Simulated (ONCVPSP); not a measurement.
## Pseudopotential generation for I

- system: iodine (I, Z = 53), core [Kr] 4d10, reference valence 5s2 5p4.5 (an ion of charge +0.5), valence charge 7.
- method: ONCV potential, PBE, scalar-relativistic, made with ONCVPSP 4.0.1

### Input
```
# ATOM AND REFERENCE CONFIGURATION
# atsym  z   nc   nv     iexc    psfile
  I 53.00    9    2        4      upf
#
#   n    l    f
    1    0    2.00
    2    0    2.00
    2    1    6.00
    3    0    2.00
    3    1    6.00
    3    2   10.00
    4    0    2.00
    4    1    6.00
    4    2   10.00
    5    0    2.00
    5    1    4.50
#
# PSEUDOPOTENTIAL AND OPTIMIZATION
# lmax
    1
#
#   l,   rc,      ep,       ncon, nbas, qcut
    0    1.85    0.00    4    8    4.30
    1    1.80    0.00    3    7    5.30
#
# LOCAL POTENTIAL
# lloc, lpopt,  rc(5),   dvloc0
    0    5    1.85    0.00
#
# VANDERBILT-KLEINMAN-BYLANDER PROJECTORs
# l, nproj, debl
    0    0    1.00
    1    2    0.90
#
# MODEL CORE CHARGE
# icmod, fcfact, rcfact
    0    0.00    0.00
#
# LOG DERIVATIVE ANALYSIS
# epsh1, epsh2, depsh
   -2.00    5.00    0.02
#
# OUTPUT GRID
# rlmax, drl
    6.00    0.01
#
# TEST CONFIGURATIONS
# ncnf
    4
# nvcnf
#   n    l    f
    2
    5    0    2.00
    5    1    5.00
#
    2
    5    0    2.00
    5    1    4.00
#
    2
    5    0    2.00
    5    1    3.00
#
    2
    5    0    2.00
    5    1    2.00
#
```

Hardware: 1 CPU thread, shared host.

Command:
```bash
oncvpsp.x < I.dat > I.out
```

### Output (extracts)
```
ONCVPSP  (Optimized Norm-Conservinng Vanderbilt PSeudopotential)
scalar-relativistic version 4.0.1

ONCVPSP  (Optimized Norm-Conservinng Vanderbilt PSeudopotential)
scalar-relativistic version 4.0.1 03/01/2019

While it is not required under the terms of the GNU GPL, it is
suggested that you cite D. R. Hamann, Phys. Rev. B 88, 085117 (2013)
in any publication utilizing these pseudopotentials.

test_data: rc < rc(lloc) for l = 1.  Not allowed.
ERROR: test_data found   1 ERROR; stopping
```

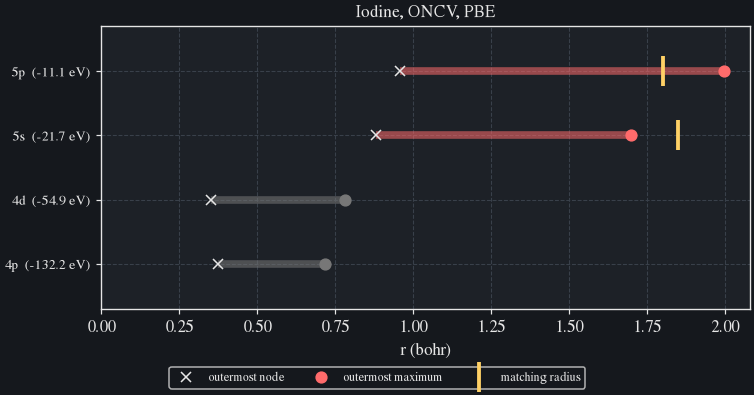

*Outer shells of the all-electron reference atom: each bar runs from the outermost node (or the nucleus) to the outermost maximum of u(r); the tick is the radius chosen for the pseudo-wave. Shells without a tick have no pseudo-wave of their own. Levels, nodes and maxima are from ld1.x, scalar-relativistic.*

- Radii against the shells: 5s: 1.85 bohr, outside the maximum; 5p: 1.80 bohr, between node and maximum.

### What the run reported

- outcome: refused by the program

### What went wrong

The generator stopped with the message “test_data: rc < rc(lloc) for l = 1. Not allowed.”. In words: the input breaks a rule of the program: no channel may have a smaller radius than the local channel.

The ONCVPSP run behind this lasted 0.01 s of wall time on one thread (processor not recorded).
